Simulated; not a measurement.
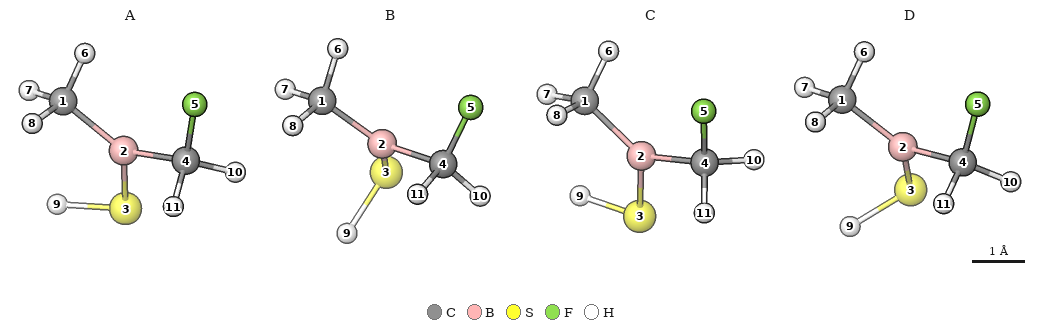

4 geometries from one relaxation of C2H6BFS, in shuffled order. A ball-and-stick model, seen from a free direction.

The run was meant to prepare an end point of a later path (torsion) calculation, from a guessed geometry; whether the relaxed structure still is that end point isn't judged here.

Method: RKS PBE-D4/6-31G*. Settings: no spin polarisation; force threshold 0.015 eV/Å; at most 40 steps.

Q: Put them in the order of the run, from the start to the converged end.

A: B, D, A, C. They are steps 0, 3, 6, 18, at +1.287 eV, +0.562 eV, +0.056 eV relative to the last. The largest move after the best rigid fit is that of S3, 1.01 Å. By element the largest moves are S 1.01 Å, H 0.99 Å, F 0.75 Å, B 0.25 Å, C 0.14 Å. Near-neighbour distances that change, for instance: S3–H9 1.459 → 1.361 Å, C4–H11 1.189 → 1.111 Å, B2–S3 1.877 → 1.812 Å, C4–F5 1.348 → 1.406 Å. Bond angles that change, for instance: B2–S3–H9 90.4° → 98.0°, B2–C4–H11 106.0° → 110.8°, H6–C1–H7 104.6° → 109.5°. Among other motions, groups turn about B2–S3 by about 85°, B2–C4 by about 55°. The energy falls by 1.287 eV in 18 geometry steps. The largest force component goes from 3.4 to 0.013 eV/Å. Cost: 72 s on 1 thread of Arm Neoverse V1, on a shared host, peak memory 0.14 GiB.
